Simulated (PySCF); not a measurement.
```json
{"atom": "C", "x (Å)": "3.8081", "y (Å)": "0.8290", "z (Å)": "0.6141"}
{"atom": "N", "x (Å)": "3.2823", "y (Å)": "-0.1682", "z (Å)": "0.7857"}
{"atom": "Al", "x (Å)": "2.0965", "y (Å)": "-1.6740", "z (Å)": "0.1836"}
{"atom": "C", "x (Å)": "0.4611", "y (Å)": "-0.6030", "z (Å)": "0.1735"}
{"atom": "C", "x (Å)": "-0.6319", "y (Å)": "-0.0690", "z (Å)": "0.1495"}
{"atom": "C", "x (Å)": "-1.9394", "y (Å)": "0.5639", "z (Å)": "0.1022"}
{"atom": "C", "x (Å)": "-2.9334", "y (Å)": "-0.2789", "z (Å)": "-0.6993"}
{"atom": "H", "x (Å)": "4.3056", "y (Å)": "1.7526", "z (Å)": "0.4699"}
{"atom": "H", "x (Å)": "2.9234", "y (Å)": "-1.8628", "z (Å)": "-1.1388"}
{"atom": "H", "x (Å)": "2.3069", "y (Å)": "-2.7752", "z (Å)": "1.2605"}
{"atom": "H", "x (Å)": "-2.3079", "y (Å)": "0.6985", "z (Å)": "1.1247"}
{"atom": "H", "x (Å)": "-1.8412", "y (Å)": "1.5545", "z (Å)": "-0.3551"}
{"atom": "H", "x (Å)": "-3.0771", "y (Å)": "-1.2474", "z (Å)": "-0.2251"}
{"atom": "H", "x (Å)": "-3.8955", "y (Å)": "0.2264", "z (Å)": "-0.7588"}
{"atom": "H", "x (Å)": "-2.5618", "y (Å)": "-0.4442", "z (Å)": "-1.7086"}
```

Geometry: GFN2-xTB.

All numbers below come from wB97X-D/def2-SVPD, SCF density, gas phase (PySCF).

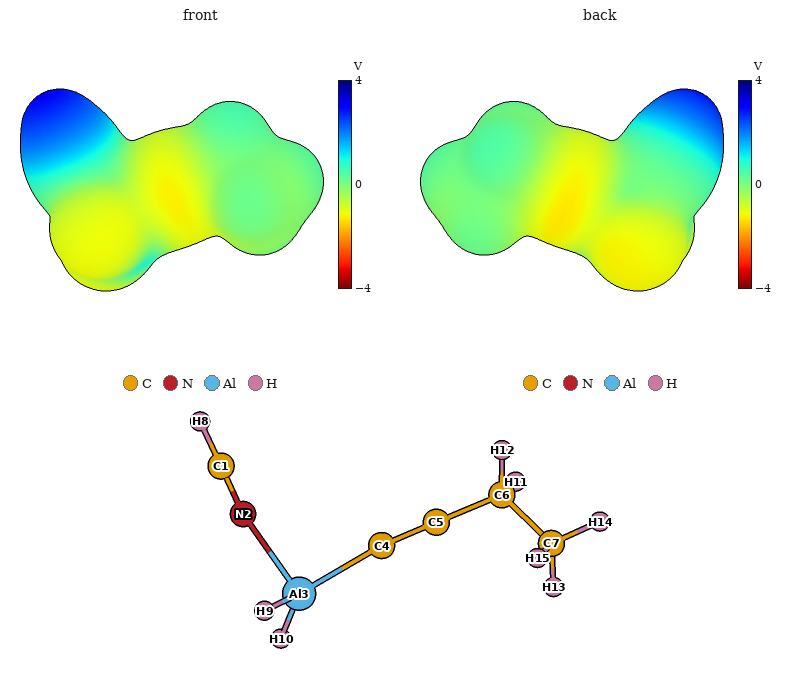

C5H8AlN (SMILES C#[N+][AlH2-][C]#CCC). The molecular electrostatic potential painted on the density surface at 0.001 e/bohr³, seen from the front and from behind; the colour scale runs from red (negative) to blue (positive). The bare structure is drawn below in the same view.

Describe the electrostatic potential map.

Answer. The most negative region (about −1.3 V, or −30 kcal/mol for a unit charge) lies over C4 and C5, the most positive (about +3.0 V, or +69 kcal/mol for a unit charge) over H8.

What dipole moment does the calculation give?

Answer. Its dipole moment is 6.03 D.

Time and hardware: the TDDFT wB97X-D/def2-SVPD run behind this (15 atoms in its input) took 80 s of wall time on one thread of Arm Neoverse N1, with a peak memory of 0.87 GiB. The host was shared with other jobs.
